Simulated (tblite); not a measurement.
Frequency calculation of C6H15AlO3

- system: C6H15AlO3 (aluminum triethanolate), SMILES CC[O][Al]([O]CC)[O]CC
- method: GFN2-xTB harmonic vibrations, gas phase (tblite 0.8.0)

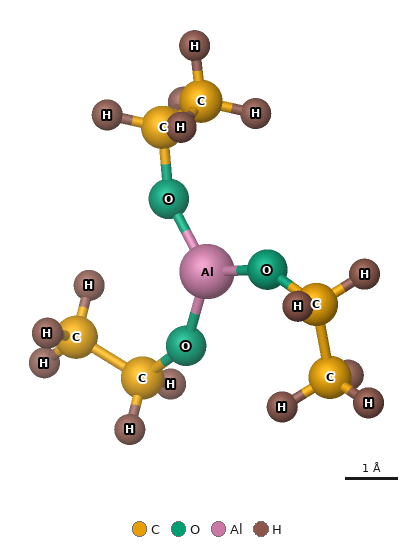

Figure 1. The structure as given in the input (ball-and-stick view, seen at a tilt). Sticks mark near contacts. Bond lengths as drawn: Al–O 1.66 Å, C–C 1.52 Å, C–H 1.09 to 1.10 Å and C–O 1.40 Å.

### Key numbers

- outcome: converged
- total energy: −923.2880 eV
- zero-point energy: 130.1240 kcal/mol
- hardware: 1 CPU thread, shared host
- wall time: 2.5 s
- peak memory: 0.2 GiB

### Input
```
{"job": {"kind": "ir", "xc": "GFN2-xTB", "basis": "xTB"}, "charge": 0, "multiplicity": 1}
C      3.221082    -0.474224    -0.873232
C      2.435455    -1.591656    -0.202925
O      1.118984    -1.217407     0.075897
Al    -0.007578     0.003250     0.143053
O     -1.559204    -0.337513     0.633318
C     -2.454417    -1.345826     0.999014
C     -2.038709    -2.710316     0.469295
O      0.429960     1.558895    -0.231652
C      0.088792     2.908536    -0.336490
C     -1.250518     3.221282     0.314873
H      2.718007    -0.187058    -1.794511
H      3.249234     0.390923    -0.212803
H      4.235935    -0.795476    -1.096287
H      2.405547    -2.477758    -0.854581
H      2.923998    -1.869100     0.741434
H     -2.517756    -1.375470     2.094814
H     -3.441527    -1.076830     0.596592
H     -1.040058    -2.947431     0.827277
H     -2.737382    -3.473350     0.801380
H     -2.017820    -2.689397    -0.618325
H      0.885518     3.494832     0.144202
H      0.059697     3.176699    -1.401273
H     -2.032121     2.631975    -0.159089
H     -1.483115     4.278676     0.219001
H     -1.213874     2.952033     1.368377
```

The first line tells a small driver script what to run in tblite; the rest is the geometry in Å.

Run as:
```bash
OMP_NUM_THREADS=1 python <driver script> task.json out
```

### What the program printed
```
mode    cm-1     km/mol
  1      37.2      0.86
  2      43.6      0.12
  3      48.8      0.28
  4      55.6      1.04
  5      61.2      0.87
  6      93.1      0.89
  7     102.0      0.95
  8     138.5      0.21
  9     150.9      0.27
 10     186.9     15.10
 11     191.1     12.91
 12     221.3      3.34
 13     241.4      1.40
 14     252.0      1.21
 15     307.5     59.85
 16     445.3      3.25
 17     453.6     29.54
 18     456.9     30.53
 19     485.4      0.39
 20     726.6     75.05
 21     730.6     73.49
 22     836.4      2.38
 23     838.3      3.78
 24     842.5      3.33
 25     966.0      0.14
 26     977.9     23.58
 27     979.7     22.61
 28    1092.3      9.82
 29    1093.4      7.60
 30    1094.9      5.82
 31    1147.9      0.52
 32    1148.8      2.27
 33    1151.6     15.02
 34    1180.2    360.00
 35    1183.5    250.54
 36    1190.7    157.25
 37    1258.3      0.12
 38    1258.8      0.20
 39    1259.8      0.21
 40    1336.4      9.77
 41    1336.8      6.96
 42    1338.0      3.24
 43    1393.2      9.40
 44    1395.0     10.62
 45    1396.1      1.71
 46    1468.6      0.64
 47    1469.1      0.58
 48    1469.3      7.88
 49    1480.4      3.74
 50    1482.2      4.84
 51    1484.2      3.16
 52    1488.4      1.21
 53    1488.9      3.68
 54    1489.9      2.67
 55    2862.2     50.61
 56    2866.2     60.35
 57    2871.4     64.48
 58    2885.8     67.78
 59    2891.2     73.13
 60    2892.9     52.40
 61    3024.0     23.86
 62    3026.9     16.95
 63    3029.3     26.53
 64    3030.6     30.58
 65    3033.5     53.50
 66    3035.4     14.65
 67    3039.6     30.77
 68    3041.4     39.98
 69    3045.9     34.12
ZPE 544.441  H(298)-E 585.668  G(298)-E 437.473 kJ/mol  S 497.05 J/(mol K)
```

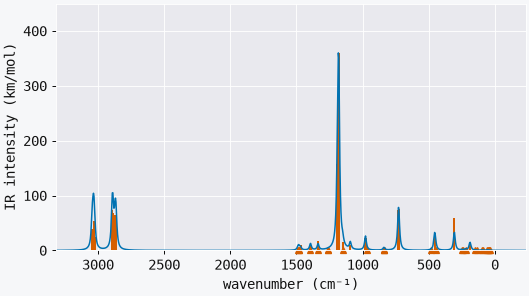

Figure 2. Harmonic infrared spectrum, unscaled: sticks (degenerate modes added up, dark ones marked on the axis) with a Lorentzian envelope of 16 cm⁻¹ full width, scaled to the tallest stick. 69 modes from 37 to 3046 cm⁻¹, none imaginary. The strongest line is at 1180 cm⁻¹ (360 km/mol).

Hardware: one thread of Arm Neoverse N1. The machine was shared with other jobs.
